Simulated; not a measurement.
Al₃₂As₃₂N: geometry relaxation (part 1 of 3)

System: Al₃₂As₃₂N (defect cell, 65 atoms in the cell).
Method: DFT, PBEsol, PAW, plane waves.

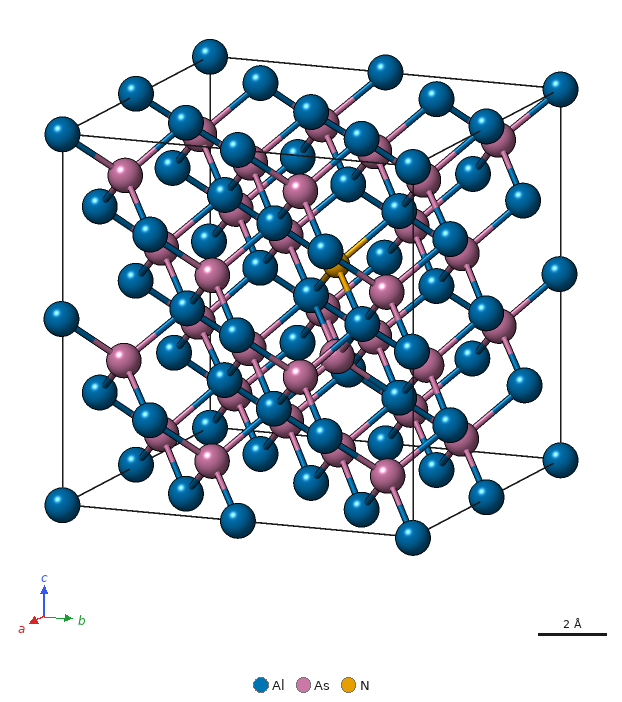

Figure 1. The starting structure (ball-and-stick view of the cell of the calculation, seen slightly off an axis). An atom can appear more than once, as a periodic image.

## The input
```yaml
crystal:
  lattice:
    - [11.348197, 0.000000, 0.000000]
    - [0.000000, 11.348197, 0.000000]
    - [0.000000, 0.000000, 11.348197]
  atoms:
    - { symbol: Al, position: [0.003090, 0.001078, 0.998726] }
    - { symbol: Al, position: [0.002518, 0.997923, 0.500457] }
    - { symbol: Al, position: [0.000259, 0.500419, 0.000001] }
    - { symbol: Al, position: [0.000555, 0.497715, 0.500464] }
    - { symbol: Al, position: [0.499738, 0.999011, 0.002723] }
    - { symbol: Al, position: [0.501495, 0.998660, 0.498972] }
    - { symbol: Al, position: [0.499233, 0.498406, 0.997301] }
    - { symbol: Al, position: [0.499657, 0.498417, 0.503351], spin: 0.077 }
    - { symbol: Al, position: [0.248962, 0.248616, 0.001049] }
    - { symbol: Al, position: [0.250748, 0.248472, 0.503396] }
    - { symbol: Al, position: [0.247989, 0.750361, 0.001756] }
    - { symbol: Al, position: [0.249487, 0.750696, 0.498192] }
    - { symbol: Al, position: [0.750715, 0.247203, 0.998821] }
    - { symbol: Al, position: [0.750185, 0.250355, 0.498590] }
    - { symbol: Al, position: [0.752550, 0.749095, 0.000225] }
    - { symbol: Al, position: [0.751540, 0.750739, 0.500740], spin: 0.077 }
    - { symbol: Al, position: [0.249655, 0.002317, 0.252475] }
    - { symbol: Al, position: [0.252869, 0.999370, 0.751155] }
    - { symbol: Al, position: [0.250563, 0.499593, 0.250836] }
    - { symbol: Al, position: [0.253897, 0.500944, 0.751053] }
    - { symbol: Al, position: [0.749162, 0.000577, 0.249528] }
    - { symbol: Al, position: [0.750100, 0.000980, 0.751347] }
    - { symbol: Al, position: [0.751080, 0.498142, 0.250051], spin: 0.077 }
    - { symbol: Al, position: [0.750980, 0.499644, 0.750323], spin: 0.077 }
    - { symbol: Al, position: [0.000843, 0.249846, 0.249433] }
    - { symbol: Al, position: [0.999188, 0.249756, 0.749653] }
    - { symbol: Al, position: [0.000044, 0.748244, 0.250371] }
    - { symbol: Al, position: [0.002580, 0.751232, 0.748698] }
    - { symbol: Al, position: [0.498791, 0.251424, 0.252762] }
    - { symbol: Al, position: [0.499996, 0.252796, 0.752329] }
    - { symbol: Al, position: [0.500566, 0.750370, 0.249558], spin: 0.077 }
    - { symbol: Al, position: [0.501391, 0.750521, 0.752989], spin: 0.077 }
    - { symbol: As, position: [0.126636, 0.123048, 0.127276] }
    - { symbol: As, position: [0.124906, 0.126256, 0.624548] }
    - { symbol: As, position: [0.124454, 0.624167, 0.126619] }
    - { symbol: As, position: [0.124112, 0.627250, 0.623549] }
    - { symbol: As, position: [0.622998, 0.123750, 0.121718] }
    - { symbol: As, position: [0.625044, 0.124099, 0.624388] }
    - { symbol: As, position: [0.625410, 0.628772, 0.124971], spin: 0.077 }
    - { symbol: As, position: [0.377144, 0.376018, 0.128494] }
    - { symbol: As, position: [0.371892, 0.372705, 0.625250] }
    - { symbol: As, position: [0.374031, 0.874192, 0.122975] }
    - { symbol: As, position: [0.374357, 0.876027, 0.623601] }
    - { symbol: As, position: [0.875722, 0.374266, 0.124055] }
    - { symbol: As, position: [0.876859, 0.375678, 0.625214] }
    - { symbol: As, position: [0.874454, 0.874574, 0.127675] }
    - { symbol: As, position: [0.877827, 0.873574, 0.623972] }
    - { symbol: As, position: [0.374716, 0.123339, 0.372270] }
    - { symbol: As, position: [0.372980, 0.126488, 0.878243] }
    - { symbol: As, position: [0.378212, 0.628142, 0.377837], spin: 0.077 }
    - { symbol: As, position: [0.377604, 0.627860, 0.876968] }
    - { symbol: As, position: [0.874431, 0.122029, 0.372657] }
    - { symbol: As, position: [0.873802, 0.125770, 0.871888] }
    - { symbol: As, position: [0.876144, 0.626680, 0.372961], spin: 0.077 }
    - { symbol: As, position: [0.875537, 0.626269, 0.873626] }
    - { symbol: As, position: [0.124508, 0.374384, 0.376417] }
    - { symbol: As, position: [0.123165, 0.370921, 0.873691] }
    - { symbol: As, position: [0.126513, 0.877068, 0.375560] }
    - { symbol: As, position: [0.127363, 0.875744, 0.877603] }
    - { symbol: As, position: [0.626398, 0.374313, 0.375912], spin: 0.077 }
    - { symbol: As, position: [0.623985, 0.377234, 0.875940] }
    - { symbol: As, position: [0.623190, 0.879961, 0.374579], spin: 0.077 }
    - { symbol: As, position: [0.627720, 0.873038, 0.874153] }
    - { symbol: As, position: [0.621957, 0.624196, 0.374991], spin: 0.077 }
    - { symbol: N, position: [0.624646, 0.623446, 0.623112], spin: 0.077 }
  symmetry: { detect: false }
kpoints:
  mp_grid: { grid: [1, 1, 1], shift: [0.25, 0.25, 0.25] }
hamiltonian:
  xc: pbesol
magnetization:
  spin_polarized: true
scf:
  occupations: { method: fermi_dirac, width: 0.01 }
relax:
  f_tol: 0.03
  max_steps: 80
  escape_saddle: false
  adjacent_minimum: "off"
output:
  forces: true
  eigenvalues: true
  populations: true
  write_density: true
  write_potential: true
  elf: true
  volumetric_format: npy
```

Run on 1 × NVIDIA H100 80GB HBM3, 4 threads of AMD EPYC, 45 GiB of memory available, shared host.

Run as:
```bash
dft run in.yaml --threads 4 --pin off --max-ram 42750MiB --runs-dir r --events-out ev --progress --plain --backend cuda --devices 0, --max-vram 37GiB
```

## The program's output
```
Pseudopotentials: kind: paw
Functional definition: PBEsol
  exchange = pbesol_x
  correlation = pbesol_c
Crystal: 65 atoms, lattice volume = 1461.439 Å³
Basis set: ecut = 420 eV, 28425 PW (Γ), exchange–correlation on 160×160×160 points (8 copies of the dense FFT grid, shifted against one another)
Bands: 357, of which v1, the nominal top of the filled ones, is band 291 counted from 1 (290 counted from 0)
Symmetry: 1 space group operations
k-points: 1
Non-local potential: Al, projectors of the file, l = 0: 2, l = 1: 2, l = 2: 1
Non-local potential: As, projectors of the file, l = 0: 2, l = 1: 2, l = 2: 3, l = 3: 1
Non-local potential: N, projectors of the file, l = 0: 2, l = 1: 2, l = 2: 1
PAW form: soft (Blöchl's): semilocal exchange-correlation on the pseudo side does not see the compensation charge
PAW frozen core: Al, regenerated for the run's functional, and the local potential with it (the file was generated under x = pbe(κ = 0.804, μ = 0.2195149727645171), c = pbe(β = 0.06672455060314922))
PAW frozen core: As, regenerated for the run's functional, and the local potential with it (the file was generated under x = pbe(κ = 0.804, μ = 0.2195149727645171), c = pbe(β = 0.06672455060314922))
PAW frozen core: N, regenerated for the run's functional, and the local potential with it (the file was generated under x = pbe(κ = 0.804, μ = 0.2195149727645171), c = pbe(β = 0.06672455060314922))
PAW one-centre angular grid: Al, 110 points (default); XC on 64 Gauss nodes
PAW one-centre angular grid: As, 590 points (default); XC on 64 Gauss nodes
PAW one-centre angular grid: N, 110 points (default); XC on 64 Gauss nodes
Initial density: superposition of atomic densities (chi_scale 0.1, normalization cell, long waves kept (reshape's long-wave potential 0.39 eV rms))
Starting moments: Σ|m| = 1.001 μB on 13 of 65 sites
Initial wavefunctions: pseudopotential atomic-orbital guess
Functional: x = pbesol(κ = 0.804, μ = 0.12345679012345678), c = pbesol(β = 0.046)
SCF iter   1: F=—  HF=-171213.489245 eV  |F-HF|=—  |Δ(HF+E_count)|=         —  Δρ=2.29e-2 (↑2.29e-2 ↓2.26e-2)  dr2=6.14e1  dr2_m=5.29e-2  M=0.666 μB ∫|m|=0.711 μB  β_m=0.30  ethr=3.10e-3  ⟨swp⟩=6.0  Hψ=2741  notcnv=0  defer=12
preconditioner: auto → Resta (q_TF=auto, 2.340 Å⁻¹)  ε∞=4.3  [insulator: Δε(μ)=0.032 eV  Ē_g=8.623 eV  σ=0.010 eV  W_gap=0.66  n_scr=304 (ndim 8)  ℏωp=15.7 eV  f_vac=0.000  D(μ)=28.06/eV (n_scr^D=170)  ε∞_Penn≈4.3]
spin=Collinear: Resta preconditioning applied to the charge; magnetization (m = ρ↑ − ρ↓) channel mixes plain (no charge-response kernel on spin).
SCF iter   2: F=—  HF=-171206.801392 eV  |F-HF|=—  |Δ(HF+E_count)|=    6.69e0  Δρ=1.57e-2 (↑1.57e-2 ↓1.56e-2)  dr2=1.94e1  dr2_m=3.53e-2  M=0.712 μB ∫|m|=0.747 μB  β_m=0.30  ethr=3.10e-3  ⟨swp⟩=3.0  Hψ=1098  notcnv=0  defer=124
SCF iter   3: F=—  HF=-171204.134995 eV  |F-HF|=—  |Δ(HF+E_count)|=    2.67e0  Δρ=1.09e-2 (↑1.09e-2 ↓1.07e-2)  dr2=9.34e0  dr2_m=2.60e-2  M=0.916 μB ∫|m|=0.949 μB  β_m=0.30  ethr=3.10e-3  ⟨swp⟩=2.5  Hψ=853  notcnv=0  defer=122
SCF iter   4: F=—  HF=-171201.769080 eV  |F-HF|=—  |Δ(HF+E_count)|=    2.37e0  Δρ=3.64e-3 (↑3.64e-3 ↓3.12e-3)  dr2=9.12e-1  dr2_m=2.00e-2  M=0.967 μB ∫|m|=1.000 μB  β_m=0.30  ethr=1.61e-3  ⟨swp⟩=4.0  Hψ=872  notcnv=0  defer=122
SCF iter   5: F=—  HF=-171201.684561 eV  |F-HF|=—  |Δ(HF+E_count)|=   8.45e-2  Δρ=2.34e-3 (↑2.34e-3 ↓2.08e-3)  dr2=2.75e-1  dr2_m=1.14e-2  M=0.999 μB ∫|m|=1.041 μB  β_m=0.30  ethr=1.57e-4  ⟨swp⟩=4.0  Hψ=855  notcnv=0  defer=114
SCF iter   6: F=—  HF=-171201.690971 eV  |F-HF|=—  |Δ(HF+E_count)|=   6.41e-3  Δρ=1.07e-3 (↑1.07e-3 ↓1.03e-3)  dr2=5.17e-2  dr2_m=6.04e-3  M=1.000 μB ∫|m|=1.047 μB  β_m=0.30  ethr=4.73e-5  ⟨swp⟩=3.5  Hψ=893  notcnv=0  defer=114
SCF iter   7: F=—  HF=-171201.701451 eV  |F-HF|=—  |Δ(HF+E_count)|=   1.05e-2  Δρ=6.82e-4 (↑6.82e-4 ↓6.36e-4)  dr2=1.20e-2  dr2_m=3.51e-3  M=1.000 μB ∫|m|=1.055 μB  β_m=0.30  ethr=8.91e-6  ⟨swp⟩=2.0  Hψ=795  notcnv=0  defer=114
SCF iter   8: F=—  HF=-171201.709023 eV  |F-HF|=—  |Δ(HF+E_count)|=   7.57e-3  Δρ=4.46e-4 (↑4.35e-4 ↓4.46e-4)  dr2=2.23e-3  dr2_m=2.12e-3  M=1.000 μB ∫|m|=1.062 μB  β_m=0.30  ethr=2.06e-6  ⟨swp⟩=2.0  Hψ=960  notcnv=0  defer=114
SCF iter   9: F=—  HF=-171201.711504 eV  |F-HF|=—  |Δ(HF+E_count)|=   2.48e-3  Δρ=3.44e-4 (↑3.44e-4 ↓3.20e-4)  dr2=5.31e-4  dr2_m=1.35e-3  M=1.000 μB ∫|m|=1.071 μB  β_m=0.30  ethr=3.84e-7  ⟨swp⟩=2.0  Hψ=1022  notcnv=0  defer=114
Mixer restart at iter 9: flushing history
spin-set hold released at iteration 9 (site moments contracting): the magnetisation degrees of freedom join the quasi-Newton model from the next iteration; the mixer history was flushed
SCF iter  10: F=—  HF=-171201.712473 eV  |F-HF|=—  |Δ(HF+E_count)|=   9.68e-4  Δρ=2.73e-4 (↑2.73e-4 ↓2.53e-4)  dr2=2.91e-4  dr2_m=8.56e-4  M=1.000 μB ∫|m|=1.080 μB  β_m=0.65  ethr=9.14e-8  ⟨swp⟩=2.0  Hψ=861  notcnv=0  defer=114
SCF iter  11: F=—  HF=-171201.714234 eV  |F-HF|=—  |Δ(HF+E_count)|=   1.76e-3  Δρ=7.67e-5 (↑7.67e-5 ↓5.65e-5)  dr2=4.53e-5  dr2_m=5.64e-5  M=1.000 μB ∫|m|=1.124 μB  β_m=0.75  ethr=5.00e-8  ⟨swp⟩=3.0  Hψ=1445  notcnv=0  defer=114
SCF iter  12: F=—  HF=-171201.714346 eV  |F-HF|=—  |Δ(HF+E_count)|=   1.12e-4  Δρ=6.77e-5 (↑2.83e-5 ↓6.77e-5)  dr2=1.01e-4  dr2_m=2.45e-5  M=1.000 μB ∫|m|=1.137 μB  β_m=0.85  ethr=3.87e-9  ⟨swp⟩=19.5  Hψ=7911  notcnv=0
SCF iter  13: F=—  HF=-171201.714395 eV  |F-HF|=—  |Δ(HF+E_count)|=   4.89e-5  Δρ=5.93e-5 (↑5.93e-5 ↓2.56e-5)  dr2=1.22e-4  dr2_m=1.09e-5  M=1.000 μB ∫|m|=1.144 μB  β_m=0.76  ethr=7.80e-9  ⟨swp⟩=2.5  Hψ=1187  notcnv=0
SCF iter  14: F=—  HF=-171201.714407 eV  |F-HF|=—  |Δ(HF+E_count)|=   1.13e-5  Δρ=2.74e-5 (↑2.74e-5 ↓1.41e-5)  dr2=1.33e-5  dr2_m=4.57e-6  M=1.000 μB ∫|m|=1.151 μB  β_m=0.84  ethr=3.87e-9  ⟨swp⟩=12.5  Hψ=5713  notcnv=0
SCF iter  15: F=—  HF=-171201.714420 eV  |F-HF|=—  |Δ(HF+E_count)|=   1.32e-5  Δρ=9.02e-6 (↑9.02e-6 ↓8.51e-6)  dr2=1.59e-6  dr2_m=9.19e-7  M=1.000 μB ∫|m|=1.158 μB  β_m=0.79  ethr=2.30e-9  ⟨swp⟩=12.0  Hψ=5987  notcnv=0
SCF iter  16: F=-171201.714423 eV  HF=-171201.714423 eV  |F-HF|=5.89e-8  |Δ(HF+E_count)|=   3.07e-6  Δρ=3.28e-6 (↑3.28e-6 ↓2.40e-6)  dr2=1.66e-7  dr2_m=9.78e-8  M=1.000 μB ∫|m|=1.162 μB  ethr=2.73e-10  ⟨swp⟩=10.0  Hψ=5994  notcnv=0
SCF 1 converged in 16 iterations: F = -171201.714423 eV  dr2 = 1.66e-7
  greatest PAW one-centre occupation: 0.999 electrons in one spin orbital (limit 2), on the As atom at site 63 (counted from 0), in its partial waves of l = 2
relax step   1: F+E_penalty+E_count = -171201.71442299 eV  Δ(F+E_penalty+E_count) = +0.000e0 eV  max|allowed force component| = 1.849e0 eV/Å  Δτ_max = 0.0000 Å  (16 SCF iters, dr2 threshold 2.25e-5 eV, accepted)
Initial density: handed on by an earlier stage of this run
Starting moments: Σ|m| = 1.001 μB on 13 of 65 sites; this step starts from the density that it was given
Initial wavefunctions: those handed on with the density
iter 1 solved again at ethr=7.88e-5 eV; its pass at ethr=3.10e-3 eV (dr2=4.58e-1 eV) is discarded
SCF iter   1: F=—  HF=-171203.970566 eV  |F-HF|=—  |Δ(HF+E_count)|=         —  Δρ=2.93e-3 (↑2.33e-3 ↓2.93e-3)  dr2=4.59e-1  dr2_m=9.96e-3  M=1.000 μB ∫|m|=1.094 μB  β_m=0.30  ethr=7.88e-5  ⟨swp⟩=1.5  Hψ=2188  notcnv=0  defer=120
preconditioner: auto → Resta (q_TF=auto, 2.340 Å⁻¹)  ε∞=4.5  [insulator: Δε(μ)=0.199 eV  Ē_g=8.349 eV  σ=0.010 eV  W_gap=1.00  n_scr=304 (ndim 8)  ℏωp=15.7 eV  f_vac=0.002  D(μ)=0.01/eV (n_scr^D=0)  ε∞_Penn≈4.5]
spin=Collinear: Resta preconditioning applied to the charge; magnetization (m = ρ↑ − ρ↓) channel mixes plain (no charge-response kernel on spin).
relax step   2: F+E_penalty+E_count = -171203.89562755 eV  Δ(F+E_penalty+E_count) = -2.181e0 eV  max|allowed force component| = 1.408e0 eV/Å  Δτ_max = 0.1983 Å  (7 SCF iters, dr2 threshold 1.00e-4 eV, accepted)
preconditioner: auto → Resta (q_TF=auto, 2.340 Å⁻¹)  ε∞=4.5  [insulator: Δε(μ)=0.226 eV  Ē_g=8.357 eV  σ=0.010 eV  W_gap=1.00  n_scr=304 (ndim 8)  ℏωp=15.7 eV  f_vac=0.002  D(μ)=0.00/eV (n_scr^D=0)  ε∞_Penn≈4.5]
spin=Collinear: Resta preconditioning applied to the charge; magnetization (m = ρ↑ − ρ↓) channel mixes plain (no charge-response kernel on spin).
relax step   3: F+E_penalty+E_count = -171205.20602337 eV  Δ(F+E_penalty+E_count) = -1.310e0 eV  max|allowed force component| = 8.106e-1 eV/Å  Δτ_max = 0.1945 Å  (6 SCF iters, dr2 threshold 1.00e-4 eV, accepted)
preconditioner: auto → Resta (q_TF=auto, 2.340 Å⁻¹)  ε∞=4.6  [insulator: Δε(μ)=0.221 eV  Ē_g=8.280 eV  σ=0.010 eV  W_gap=1.00  n_scr=304 (ndim 8)  ℏωp=15.6 eV  f_vac=0.003  D(μ)=0.00/eV (n_scr^D=0)  ε∞_Penn≈4.6]
spin=Collinear: Resta preconditioning applied to the charge; magnetization (m = ρ↑ − ρ↓) channel mixes plain (no charge-response kernel on spin).
relax step   4: F+E_penalty+E_count = -171205.54422401 eV  Δ(F+E_penalty+E_count) = -3.382e-1 eV  max|allowed force component| = 6.304e-1 eV/Å  Δτ_max = 0.1956 Å  (5 SCF iters, dr2 threshold 1.00e-4 eV, accepted)
preconditioner: auto → Resta (q_TF=auto, 2.340 Å⁻¹)  ε∞=4.5  [insulator: Δε(μ)=0.210 eV  Ē_g=8.359 eV  σ=0.010 eV  W_gap=1.00  n_scr=304 (ndim 8)  ℏωp=15.7 eV  f_vac=0.002  D(μ)=0.01/eV (n_scr^D=0)  ε∞_Penn≈4.5]
spin=Collinear: Resta preconditioning applied to the charge; magnetization (m = ρ↑ − ρ↓) channel mixes plain (no charge-response kernel on spin).
relax step   5: F+E_penalty+E_count = -171205.64401325 eV  Δ(F+E_penalty+E_count) = -9.979e-2 eV  max|allowed force component| = 3.541e-1 eV/Å  Δτ_max = 0.0893 Å  (5 SCF iters, dr2 threshold 1.00e-4 eV, accepted)
preconditioner: auto → Resta (q_TF=auto, 2.340 Å⁻¹)  ε∞=4.6  [insulator: Δε(μ)=0.205 eV  Ē_g=8.284 eV  σ=0.010 eV  W_gap=1.00  n_scr=304 (ndim 8)  ℏωp=15.6 eV  f_vac=0.002  D(μ)=0.01/eV (n_scr^D=0)  ε∞_Penn≈4.6]
spin=Collinear: Resta preconditioning applied to the charge; magnetization (m = ρ↑ − ρ↓) channel mixes plain (no charge-response kernel on spin).
relax step   6: F+E_penalty+E_count = -171205.68125590 eV  Δ(F+E_penalty+E_count) = -3.724e-2 eV  max|allowed force component| = 1.956e-1 eV/Å  Δτ_max = 0.0781 Å  (5 SCF iters, dr2 threshold 3.96e-5 eV, accepted)
preconditioner: auto → Resta (q_TF=auto, 2.340 Å⁻¹)  ε∞=4.5  [insulator: Δε(μ)=0.189 eV  Ē_g=8.357 eV  σ=0.010 eV  W_gap=1.00  n_scr=304 (ndim 8)  ℏωp=15.7 eV  f_vac=0.002  D(μ)=0.02/eV (n_scr^D=0)  ε∞_Penn≈4.5]
spin=Collinear: Resta preconditioning applied to the charge; magnetization (m = ρ↑ − ρ↓) channel mixes plain (no charge-response kernel on spin).
```

Cost: the PBEsol relaxation behind this (65 atoms in its input) took 26 s (wall time) on one NVIDIA H100 GPU, with 4 threads of AMD EPYC 7R13. The machine was shared, and the program was a development build.
